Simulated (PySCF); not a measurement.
**C7H9FOSi: density, localisation and related maps**

```xyz
19

C     3.5673    0.4209    0.6078
O     2.1832    0.2274    0.5153
Si    1.3509   -0.6112   -0.5809
F     1.7495   -0.0773   -2.0584
C    -0.4517   -0.2386   -0.2337
C    -0.8801    0.3933    0.9306
C    -2.2217    0.6500    1.1486
C    -3.1628    0.2740    0.2051
C    -2.7547   -0.3619   -0.9556
C    -1.4124   -0.6165   -1.1678
H     4.0701   -0.5212    0.8356
H     3.9665    0.8150   -0.3283
H     3.7526    1.1338    1.4113
H     1.7113   -2.0209   -0.6616
H    -0.1479    0.6890    1.6667
H    -2.5361    1.1450    2.0563
H    -4.2108    0.4768    0.3725
H    -3.4847   -0.6585   -1.6949
H    -1.0982   -1.1099   -2.0760
```

Geometry: GFN2-xTB.

Method: PBE0/pcSseg-1, SCF density, gas phase, non-relativistic in PySCF 2.14.0.

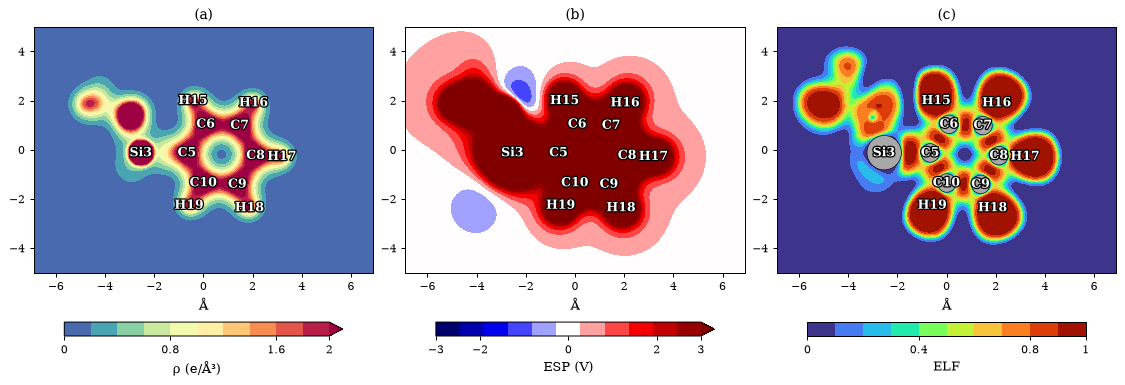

Figure 1. (a) electron density; (b) electrostatic potential; (c) ELF on the plane of atoms C5, C10 and H19. Grey discs cover the atomic cores in the ELF map.

Read the bonding off the picture.

Answer.
- Atoms in the plane: Si, C and H.
- C–C (1.38 Å): ρ at the midpoint is about 2.1 e/Å³; the ELF peaks at about 0.95 between the atoms (localised, covalent bonding).
- C–Si (1.87 Å): the density is about 0.99 e/Å³ at the midpoint; the ELF peaks at about 1 between the atoms; localised, covalent bonding.
- C–H (1.08 Å): ρ at the midpoint is about 2.1 e/Å³; the ELF climbs to about 1 towards the hydrogen, as it does in any bond to H (an ordinary covalent bond to hydrogen).
- The ELF also peaks beside O2, away from the bonds: lone-pair regions.
- In this plane, outside the dense part of the molecule, the potential is most negative (−1.4 V) near O2, which lies off the plane.

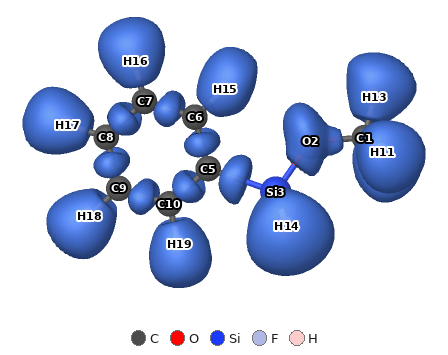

Figure 2. Isosurface of the electron localisation function at 0.75 (blue), seen across its widest extent. Only the valence region is drawn (cores and ρ < 0.01 e/Å³ removed).

Describe the localisation domains.

Answer. At this value the surface marks out six regions between bonded C–C atoms (shared pairs), one region between bonded C–Si atoms (shared pairs), nine regions around hydrogen nuclei, one region on O in which the atom's valence shell and bonds are merged and one region wrapped around F (its lone pairs, merged into a ring or cap). Profiles from the grid: C–O (1.40 Å): the ELF peaks at about 0.90 between the atoms, as expected for a polar covalent bond.

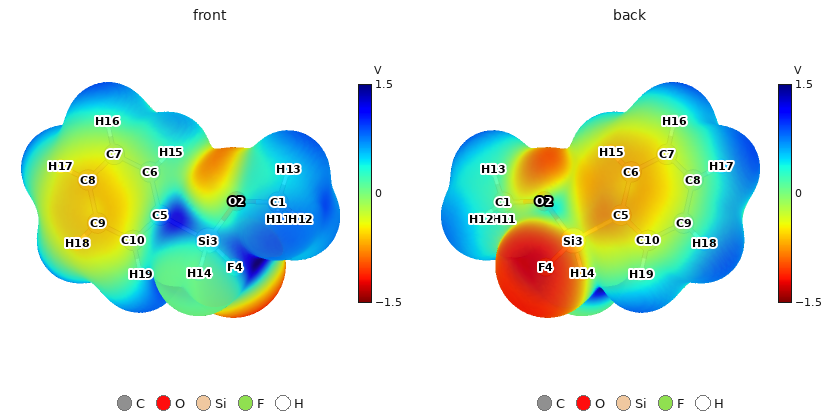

Figure 3. The molecular electrostatic potential painted on the density surface at 0.002 e/bohr³, seen from the front and from behind; the colour scale runs from red (negative) to blue (positive).

Describe the electrostatic potential map.

Answer. The most negative region (about −1.2 V, or −28 kcal/mol for a unit charge) lies over F4, the most positive (about +1.4 V, or +32 kcal/mol for a unit charge) over Si3.

What dipole moment does the calculation give?

Answer. Its dipole moment is 1.34 D.

Timing: the PBE0/pcSseg-1 NMR shielding run behind this (19 atoms in its input) took 98 s of wall time on one thread of Arm Neoverse N1, with a peak memory of 1 GiB. The host was shared with other jobs, which can slow a run.
